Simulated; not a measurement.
## Ionisation potential and electron affinity of BP (honeycomb monolayer)

How far do hybrids and GW move each band edge of BP (honeycomb monolayer) on an absolute scale?

Method: density functionals and G0W0, plane waves, PAW, Coulomb interaction cut off across the vacuum.

**1. Set-up**

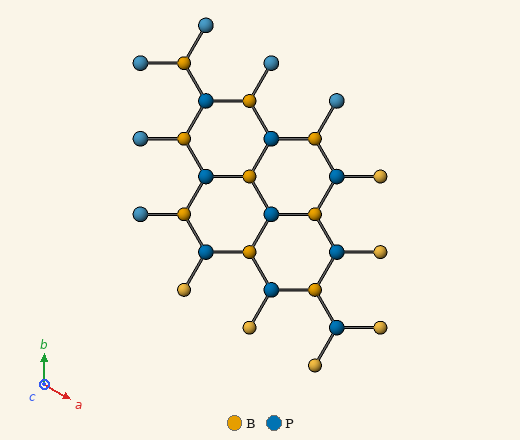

The cell as given, from above (boron orange, phosphorus blue). 3×3×1 cells are drawn. Some periodic images of atoms are drawn too.

The cell holds 2 atoms: 1 B and 1 P. Cell: a = 3.213 Å, b = 3.213 Å, c = 23.200 Å, α = 90.0°, β = 90.0°, γ = 120.0°. Vacuum lies along c.

Coordinates:

```cif
data_structure
_symmetry_space_group_name_H-M 'P 1'
_symmetry_Int_Tables_number 1
_cell_length_a 3.2134
_cell_length_b 3.2134
_cell_length_c 23.2000
_cell_angle_alpha 90.000
_cell_angle_beta 90.000
_cell_angle_gamma 120.000
_cell_volume 207.47
loop_
_atom_site_label
_atom_site_type_symbol
_atom_site_fract_x
_atom_site_fract_y
_atom_site_fract_z
_atom_site_occupancy
B1 B 0.33333 0.66667 0.50000 1
P2 P 0.66667 0.33333 0.50000 1
```

The structure was relaxed with PBE. The runs that relaxed it are not among those shown. The Coulomb interaction is cut off across the vacuum.

**2. PBE, 9×9×1 mesh**

The cheap functional maps the bands first; the places of the edges decide which points the dearer methods must see.

This step: DFT, PBE, plane waves, PAW; PAW set soft_1.

Contents of input.yaml:

```yaml
crystal:
  lattice:
    - [3.2134492997, 0.0, 0.0]
    - [-1.6067246498, 2.7829287273, 0.0]
    - [0.0, 0.0, 23.2]
  atoms:
    - { symbol: B, position: [0.3333333333, 0.6666666667, 0.4999992744] }
    - { symbol: P, position: [0.6666666667, 0.3333333333, 0.5000007256] }
  periodic: [true, true, false]
kpoints:
  mp_grid: { grid: [9, 9, 1] }
  band_path:
    path:
      - [0, 0, 0]
      - [0.5, 0, 0]
      - [0.3333333333333, 0.3333333333333, 0]
      - [0, 0, 0]
    npoints: 10
hamiltonian:
  xc: pbe
  pseudopotentials: { kind: paw, paw: { folder: soft_1 } }
scf:
  occupations: { method: fermi_dirac, width: 0.02 }
  n_extra_bands: 4
output:
  eigenvalues: true
  write_density: true
  write_potential: true
  elf: true
  volumetric_format: npy
```

Launch:

```bash
dft run input.yaml --threads 4 --pin off --max-ram 17510MiB --backend cpu --events-out ev --progress --plain --runs-dir out
```

Numbers of over 12 decimals in the logs are rounded to 6 here.

Output:

```text
Warning: the atoms were moved onto the symmetric positions of the space group found under crystal.symmetry.tolerance 1.0e-5 (fractional; no operation is sought that the atoms, as they stand in a round, miss by more than twice it, and no atom is moved by as much as it), and the run uses the moved positions. Before a round's move an operation carried an atom to 3.37e-5 Å from where it should land, the largest such dist [...]
scf.n_extra_bands = 4 over 4 filled bands (N_el = 8.0): the run solves 8 bands
Engine: dft, aarch64-unknown-linux-gnu
Pseudopotentials: kind: paw
Pseudopotential: B, paw, valence charge 3, recommended cutoff 420 eV (normal), soft_1/B.paw
Pseudopotential: P, paw, valence charge 5, recommended cutoff 420 eV (normal), soft_1/P.paw
Functional definition: PBE
  parameter kappa = 0.804
  parameter beta = 0.066725
  exchange = pbe_x(kappa = kappa, mu = beta*pi^2/3)
  correlation = pbe_c(beta = beta)
Crystal: 2 atoms, lattice volume = 207.473 Å³
Basis set: ecut = 420 eV, 4085 PW (Γ)
Bands: 8, of which v1, the nominal top of the filled ones, is band 4 counted from 1 (3 counted from 0)
Symmetry: 12 space group operations
Space group: P-6m2 (ITA 187), of the structure as read, at distance tolerance 5.9e-5 Å
k-points: 12 of 81 (time reversal used)
Non-local potential: B, projectors of the file, l = 0: 2, l = 1: 2, l = 2: 1
Non-local potential: P, projectors of the file, l = 0: 2, l = 1: 2, l = 2: 1
PAW form: soft (Blöchl's): semilocal exchange-correlation on the pseudo side does not see the compensation charge
PAW one-centre angular grid: B, 110 points (default); XC on 64 Gauss nodes
PAW one-centre angular grid: P, 110 points (default); XC on 64 Gauss nodes
Initial density: superposition of atomic densities (neutral atoms: chi_scale 0, normalization atom)
Initial wavefunctions: pseudopotential atomic-orbital guess
Functional: x = pbe(κ = 0.804, μ = 0.219515), c = pbe(β = 0.066725)
SCF iter   1: F=—  HF=-912.491655 eV  |F-HF|=—  |Δ(HF+E_count)|=         —  Δρ=3.09e-2  dr2=2.40e0  ethr=3.10e-3  ⟨swp⟩=12.2  Hψ=1345  notcnv=0
preconditioner: auto → LDOS  [metal: Δε(μ)=0.038 eV  Ē_g=11.972 eV  σ=0.020 eV  W_gap=0.45  n_scr=10 (ndim 8)  ℏωp=7.3 eV  f_vac=0.766  D(μ)=0.99/eV (n_scr^D=6)  β→1.0]
SCF iter   2: F=—  HF=-911.646114 eV  |F-HF|=—  |Δ(HF+E_count)|=   8.46e-1  Δρ=9.63e-3  dr2=1.32e-1  ethr=3.10e-3  ⟨swp⟩=4.8  Hψ=392  notcnv=0
preconditioner: auto → none  [insulator: Δε(μ)=1.117 eV  Ē_g=11.187 eV  σ=0.020 eV  W_gap=1.00  n_scr=10 (ndim 8)  ℏωp=7.3 eV  f_vac=0.781  D(μ)=0.00/eV (n_scr^D=0)  ε∞_Penn≈1.4  β→0.5]
SCF iter   3: F=—  HF=-911.677448 eV  |F-HF|=—  |Δ(HF+E_count)|=   3.13e-2  Δρ=1.95e-3  dr2=4.44e-3  ethr=1.65e-3  ⟨swp⟩=3.7  Hψ=283  notcnv=0
SCF iter   4: F=—  HF=-911.684747 eV  |F-HF|=—  |Δ(HF+E_count)|=   7.30e-3  Δρ=7.71e-4  dr2=1.62e-3  ethr=5.55e-5  ⟨swp⟩=4.4  Hψ=288  notcnv=0
SCF iter   5: F=—  HF=-911.684583 eV  |F-HF|=—  |Δ(HF+E_count)|=   1.64e-4  Δρ=7.67e-5  dr2=5.92e-6  ethr=2.02e-5  ⟨swp⟩=3.6  Hψ=208  notcnv=0
SCF iter   6: F=—  HF=-911.684583 eV  |F-HF|=—  |Δ(HF+E_count)|=   3.44e-7  Δρ=1.68e-5  dr2=6.39e-7  ethr=7.39e-8  ⟨swp⟩=3.1  Hψ=222  notcnv=0
SCF iter   7: F=-911.684583 eV  HF=-911.684583 eV  |F-HF|=5.29e-8  |Δ(HF+E_count)|=   2.25e-8  Δρ=1.15e-6  dr2=2.13e-9  ethr=1.25e-9  ⟨swp⟩=7.9  Hψ=622  notcnv=0
SCF 1 converged in 7 iterations: F = -911.684583 eV  dr2 = 2.13e-9
[...]
NSCF: frozen V_eff on 31 k-points
WARN: The output density's exchange-correlation potential varies sharply where the density is thin. Do not read a vacuum level from v_tot or v_xc, or from such a field of the output density. On a cell that repeats whose density bears no net charge and no dipole along the vacuum's axis use v_es (v_loc + v_h of the components); under efield.dipole_correction with no amplitude use v_es + v_field, which holds any externa [...]
SCF converged after 7 iterations
Free energy (F): -911.684583 eV
Harris-Foulkes:  -911.684583 eV  (|F-HF|=5.29e-8)
Internal energy: -911.684583 eV  (E = F + TS)
E sigma→0 (E₀):  -911.684583 eV
Fermi energy:    -4.674112 eV
--- Per-component energies (eV) ---
  E_band       = -89.097755
  E_kinetic    = 117.413969
  E_local      = -3424.638854  (includes V_loc(G=0)·N_el)
  E_nonlocal   = 40.685917
  E_hartree    = 1643.094911
  E_xc         = -104.960644
  E_vxc        = -98.457742  (∫ρ·V_xc dr)
  E_paw        = -636.391203  (= ΣΔE_a)
  E_vpaw       = -10.290676  (= ΣTr[D̂ρ^β])
  E_aug_tail   = 0.000005  (compensation charges beyond the density's cutoff)
  E_ewald      = 1453.111316
  E_smearing   = -0.000000  (= −TS)
  E_closure    = 0.000000  (closes the sum)
  Σ components = -911.684583   (vs F -911.684583, Δ=0.00e0)
--- Band table (eV; the first three rows and the last of 12) ---
  k-point 0: bands = ["-18.8010", "-9.2591", "-6.7840", "-6.7840", "-1.3598 (-1.3599°)", "-0.4727", "-0.4727", "-0.2348"]
  k-point 1: bands = ["-18.6140", "-9.0559", "-7.6882", "-7.1273", "-1.1649 (-1.1650°)", "-0.7628 (-0.7629°)", "-0.0004", "0.2684"]
  k-point 2: bands = ["-18.0629", "-9.5798", "-8.4559", "-7.8080", "-1.4467", "-0.3967 (-0.3968°)", "0.5003", "0.7461"]
  k-point 11: bands = ["-15.3784", "-13.0327", "-11.3832", "-5.1204", "-4.2278", "1.2595", "2.1497", "3.3227"]
  ° read free of the cell's end (the report's vacuum.weakly_bound_levels)
```

The job ended after 2.5 s (4 threads of Arm Neoverse V1, shared host; peak memory 0.4 GiB; 8.5 s of CPU time).

This step gave:

```
filled bands                    : 4
gap                             : 0.8926 eV
valence top at                  : K
conduction bottom at            : K
least direct gap                : 0.8926 eV
cell height                     : 23.2 Å
thickness between outer atoms   : 0 Å
ionisation potential (top face) : 5.120 eV
electron affinity (top face)    : 4.228 eV
```

The gap is direct, at (0.333, 0.333, 0.000).

The planar mean of the electrostatic potential energy by height above the sheet's middle:

```
height above the sheet's middle (Å)  planar mean of the electrostatic potential energy (eV)
                                 -4                                                 -3.7e-4
                                 -3                                                -0.00848
                                 -2                                                  -0.182
                                 -1                                                   -3.62
                                  0                                                   -22.5
                                  1                                                   -3.62
                                  2                                                  -0.182
                                  3                                                -0.00848
                                  4                                                 -3.7e-4
```

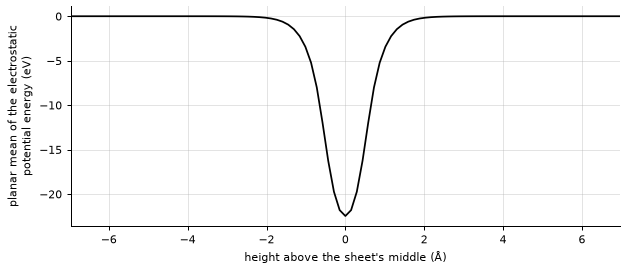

Planar mean of the electrostatic potential energy, plotted against height above the sheet's middle.

**3. HSE06, 6×6×1 mesh**

HSE06 mixes in a quarter of exact exchange at short range. Exchange couples all pairs of k points, which makes a full band path dear, so levels are read on the mesh and at chosen points.

This step: DFT, HSE06, plane waves, PAW; PAW set soft_1.

Contents of input.yaml:

```yaml
crystal:
  lattice:
    - [3.2134492997, 0.0, 0.0]
    - [-1.6067246498, 2.7829287273, 0.0]
    - [0.0, 0.0, 23.2]
  atoms:
    - { symbol: B, position: [0.3333333333, 0.6666666667, 0.4999992744] }
    - { symbol: P, position: [0.6666666667, 0.3333333333, 0.5000007256] }
  periodic: [true, true, false]
kpoints:
  mp_grid: { grid: [6, 6, 1] }
  band_path:
    path: [[0.0, 0.0, 0.0], [0.5, 0.0, 0.0], [0.3333333333, 0.3333333333, 0.0]]
    npoints: 1
hamiltonian:
  xc: hse06
  pseudopotentials: { kind: paw, paw: { folder: soft_1 } }
scf:
  occupations: { method: fixed }
  n_extra_bands: 4
  convergence: { dr2_threshold: 1.0e-10 }
output:
  eigenvalues: true
```

Output:

```text
[...]
davidson cushion auto → on  (no smearing: the cushion is to keep the highest requested band from converging to the state above it; pin scf.eigensolver.cushion to override)
Crystal: 2 atoms, lattice volume = 207.473 Å³
Basis set: ecut = 420 eV, 4085 PW (Γ)
Bands: 8, of which v1, the nominal top of the filled ones, is band 4 counted from 1 (3 counted from 0)
Symmetry: 12 space group operations
[...]
k-points: 7 of 36 (time reversal used)
[...]
iter 1 solved again at ethr=2.86e-2 eV; its pass at ethr=1.00e-1 eV (dr2=2.29e0 eV) is discarded
[...]
SCF iter   5: F=-911.669445 eV  HF=-911.669485 eV  |F-HF|=4.02e-5  |Δ(HF+E_count)|=   2.31e-4  Δρ=1.75e-4  dr2=7.57e-5  ethr=1.08e-5  ⟨swp⟩=4.9  Hψ=212  notcnv=1  defer=7
SCF 1 stopped early in 5 iterations: F = -911.669445 eV  dr2 = 7.57e-5
[...]
SCF iter   7: F=-912.233345 eV  HF=-912.233345 eV  |F-HF|=3.24e-11  |Δ(HF+E_count)|=  5.16e-10  Δρ=1.73e-7  dr2=7.11e-11  ethr=1.00e-12  ⟨swp⟩=5.1  Hψ=212  notcnv=0
SCF 3 converged in 7 iterations: F = -912.233345 eV  dr2 = 7.11e-11
hybrid outer 2: dexx = +2.176e-7 eV, tail = 4.72e-10 eV, Δε = 1.35e-3 eV (about 1.85e-5 eV left of the loop's levels)
NSCF: frozen V_eff on 3 k-points
hybrid SCF converged: 2 outer / 13 inner (+5 warm-up), last move |dexx| = 2.18e-7 eV, tail = 4.72e-10 eV
Stability not checked: this state was not tested for a lower state beside it, because the functional holds exact exchange (a hybrid, or Hartree-Fock), whose exchange loop this test does not read (fock_operator; see scf.lower_state_search)
Free energy (F): -912.233345 eV
Frozen-core exchange: fock
[...]
Internal energy: -912.233345 eV  (E = F + TS)
E sigma→0 (E₀):  -912.233345 eV
Fermi energy:    -5.437150 eV
[...]
--- Band table (eV; the first three rows and the last of 7) ---
[...]
the weakly bound empty levels are not read free of the cell's end (exact_exchange)
```

It took 15 s on 4 threads; peak memory 0.83 GiB; 53 s of CPU time.

This step gave:

```
gap                             : 1.359 eV
valence top at                  : K
conduction bottom at            : K
least direct gap                : 1.359 eV
cell height                     : 23.2 Å
thickness between outer atoms   : 0 Å
ionisation potential (top face) : 5.437 eV
electron affinity (top face)    : 4.078 eV
exact-exchange fraction         : 0.25
```

The gap stands +0.47 eV against PBE.

**4. PBE0, 6×6×1 mesh**

PBE0 differs from HSE06 by long-range exchange, so the pair shows what that tail is worth.

This step: DFT, PBE0, plane waves, PAW; PAW set soft_1.

Edit input.yaml of step 3 so:

```diff
@@ -15,3 +15,3 @@
 hamiltonian:
-  xc: hse06
+  xc: pbe0
   pseudopotentials: { kind: paw, paw: { folder: soft_1 } }
@@ -20,3 +20,2 @@
   n_extra_bands: 4
-  convergence: { dr2_threshold: 1.0e-10 }
 output:
```

Output:

```text
[...]
Crystal: 2 atoms, lattice volume = 207.473 Å³
Basis set: ecut = 420 eV, 4085 PW (Γ)
Bands: 8, of which v1, the nominal top of the filled ones, is band 4 counted from 1 (3 counted from 0)
Symmetry: 12 space group operations
[...]
k-points: 7 of 36 (time reversal used)
[...]
SCF 3 converged in 2 iterations: F = -912.456620 eV  dr2 = 8.55e-8
[...]
Free energy (F): -912.456620 eV
Frozen-core exchange: fock
[...]
Internal energy: -912.456620 eV  (E = F + TS)
E sigma→0 (E₀):  -912.456620 eV
Fermi energy:    -5.747047 eV
[...]
--- Band table (eV; the first three rows and the last of 7) ---
[...]
the weakly bound empty levels are not read free of the cell's end (exact_exchange)
```

Elapsed: 14 s, on 4 threads; peak memory 0.82 GiB; 51 s of CPU time.

Numbers from this step:

- gap: 1.969 eV
- valence top at: K
- conduction bottom at: K
- least direct gap: 1.969 eV
- ionisation potential (top face): 5.747 eV
- electron affinity (top face): 3.778 eV

The gap stands +1.08 eV against PBE.

**5. G0W0@PBE, 70 bands, 6×6×1 mesh**

G0W0 replaces the xc potential by the self-energy, built once from these orbitals. Only a window of levels is corrected, while the sums run over the empty bands that the input names. This step takes PAW set soft_1 files.

This step: G0W0 on PBE, plane waves, PAW; PAW set soft_1.

Contents of input.yaml:

```yaml
crystal:
  lattice:
    - [3.2134492997, 0.0, 0.0]
    - [-1.6067246498, 2.7829287273, 0.0]
    - [0.0, 0.0, 23.2]
  atoms:
    - { symbol: B, position: [0.3333333333, 0.6666666667, 0.4999992744] }
    - { symbol: P, position: [0.6666666667, 0.3333333333, 0.5000007256] }
  periodic: [true, true, false]
kpoints:
  mp_grid: { grid: [6, 6, 1] }
hamiltonian:
  xc: pbe
  pseudopotentials: { kind: paw, paw: { folder: soft_1 } }
scf:
  occupations: { method: fixed }
gw:
  n_empty_bands: 66
  ecut_chi: 27.0
  qp_bands: [v2, c2]
  qp_kpoints: band_edges
  screening: { model: contour_deformation }
```

Output:

```text
[...]
Crystal: 2 atoms, lattice volume = 207.473 Å³
Basis set: ecut = 420 eV, 4085 PW (Γ)
Bands: 8, of which v1, the nominal top of the filled ones, is band 4 counted from 1 (3 counted from 0)
Symmetry: 12 space group operations
[...]
k-points: 7 of 36 (time reversal used)
[...]
5     6     -0.2472    -7.4911    -4.7145   -12.9936  0.5867     0.6536     0.5407  root ?
     6     3    -11.3846   -17.5540     4.3526   -13.2274  0.5073   -11.3587   -11.3585  root ?
     6     4     -5.1139   -13.7041     1.1289   -12.7303  0.6275    -4.9616    -4.9588  root
     6     5     -4.2337    -7.4721    -2.9052   -11.0068  0.6279    -3.5123    -3.6041  root
     6     6      1.2593    -3.4068    -3.9278    -7.7591  0.7044     1.7105     1.6839  root
[key lines of the parts left out:]
SCF converged after 7 iterations
Free energy (F): -911.674686 eV
Fermi energy:    -5.113918 eV
```

It took 5.5 s on 4 threads; peak memory 0.51 GiB; 20 s of CPU time.

Numbers from this step:

| Property | Result |
| --- | --- |
| bands summed | 70 |
| plane waves in the screening matrix | 85 |
| G0W0 gap on the mesh | 1.355 eV |
| k of the valence top | 0.3333, 0.3333, 0 |
| k of the conduction bottom | 0.3333, 0.3333, 0 |
| starting gap on the mesh | 0.8803 eV |
| least direct G0W0 gap on the computed points | 1.355 eV |

The gap on the mesh goes from 0.88 eV to 1.35 eV, a correction of +0.47 eV. Between the two edge states, bare exchange in place of the xc potential would open the gap by 4.51 eV, and correlation takes back 4.03 eV.

(Continued in part 2 of 2.)

[Paths, hosts, dates, memory and timing lines, banners, echoed tables and standing remarks are left out of the program output.]

[Logs are printed without paths, hosts, clocks, repeated set-up lines and the standing remarks that a program may print on its own settings, such as how far it seeks lower states.]

[Runs of the session that timed out or met a known fault of the program may be left out.]

[Cells called generated may have been cut or substituted from an entry of the Crystallography Open Database or the Materials Project.]

[Hosts, paths, dates, database ids (printed as entryN), source tags and the programs' standing remarks are cut or masked in the printed files.]
